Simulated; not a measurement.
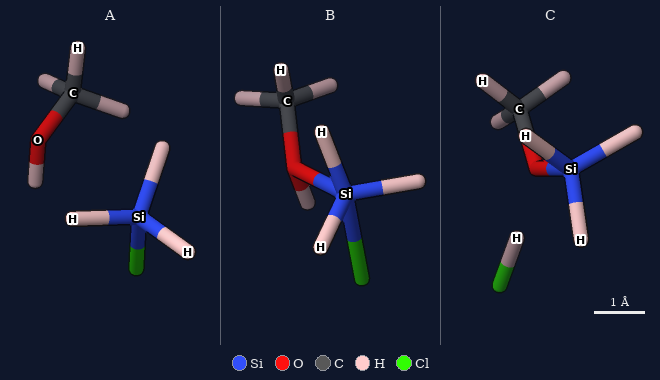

Three geometries of CH7ClOSi: a saddle point and the two minima that it joins, in shuffled order. A stick model, seen from a free direction. Sticks join atoms that are closer than about 1.2 times the sum of their covalent radii (a little more with hydrogen).

Stationary points at PBE0-D4/def2-TZVP, single-point energies with CCSD(T)/CBS, SPW92 (LDA), BLYP-D4, B2PLYP, CAM-B3LYP-D4, B3LYP-D4 (def2-TZVPP where no basis is named). The energies are electronic, without zero-point or thermal terms, and both ends are the minima reached downhill from the saddle, with any fragments still in contact. CCSD(T)/CBS stands for a frozen-core estimate: MP2 correlation extrapolated from def2-TZVPP and def2-QZVPP, CCSD(T) minus MP2 from the smaller set.

Which frame is the transition state, what reaction does it lead through, and what barrier is to be expected?

Answer. Frame B is the saddle point. Counted by bonded pieces, C holds CH₆OSi + HCl and A holds CH₄O + SiH₃Cl. From C over the saddle to A, bonds form: Cl–Si (4.31 → 2.44 → 2.07 Å), H–O (1.76 → 1.01 → 0.96 Å). Bonds break: O–Si (1.66 → 1.84 → 3.08 Å), Cl–H (1.31 → 1.92 → 2.73 Å). The saddle has one imaginary mode, 84i cm⁻¹. With CCSD(T)/CBS the barrier is 0.82 eV from C and 0.78 eV from A, and A lies 0.03 eV above C.

```tsv
level	barrier from C (eV)	barrier from A (eV)	A less C (eV)
CCSD(T)/CBS	0.82	0.78	0.03
SPW92 (LDA)	0.46	0.36	0.10
BLYP-D4	0.84	0.75	0.08
B2PLYP	0.89	0.81	0.08
CAM-B3LYP-D4	0.88	0.77	0.11
B3LYP-D4	0.86	0.79	0.07
```

Against CCSD(T)/CBS, BLYP-D4 comes closest on the barrier from C (+0.02 eV) and SPW92 (LDA) misses most (−0.35 eV).

Run times: 18 of the runs behind this (inputs of 11 atoms) took 0.45 to 46 s of wall time each (median 1 s), on 4 threads (processor not recorded). For example: BLYP-D4/def2-TZVPP (3 runs), 0.65 to 0.75 s each; B3LYP-D4/def2-TZVPP (3 runs), 0.9 to 0.95 s each; CAM-B3LYP-D4/def2-TZVPP (3 runs), 1.1 s each; PBE0-D4/def2-TZVP vibrational analysis (3 runs), 43 to 46 s each. The times give a sense of scale, and aren't a controlled comparison. The program was a development build.
